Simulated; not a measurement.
# Structure of InCl₃

InCl₃ (space group P4/mbm, No. 127), with a = 6.804 Å and c = 5.045 Å. The picture shows the structure after relaxing cell and atoms with PBEsol.

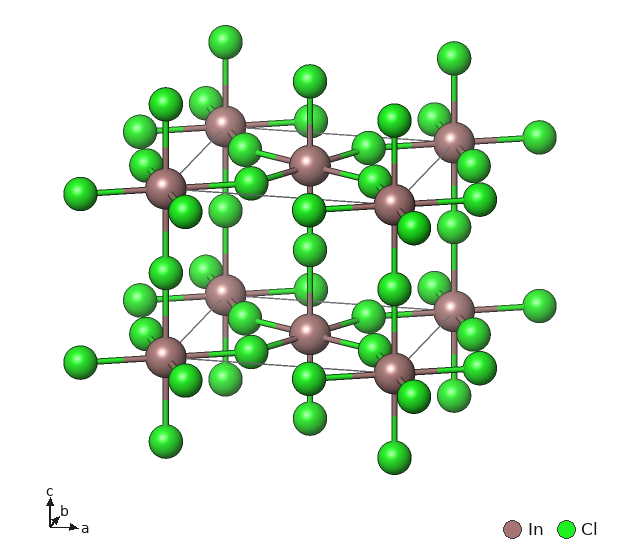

Atoms beyond the cell are drawn where they complete the neighbours of those inside.

Around each In lie six Cl, at the corners of a regular octahedron, 2.52 Å away. The InCl₆ octahedra share corners with one another. Each Cl is bound to two In. Taken together, the bonds run through the whole crystal in three dimensions.

The conventional cell holds 2 formula units in 233.6 Å³, which makes a density of 3.14 g/cm³. This arrangement was built for the calculation; it isn't taken from a measured crystal.

Run time: 7.2 s on 4 threads of Arm Neoverse V2, shared host (cell relaxation, PBEsol, InCl3, 8 atoms, k-mesh 4×4×6, cutoff 420 eV).
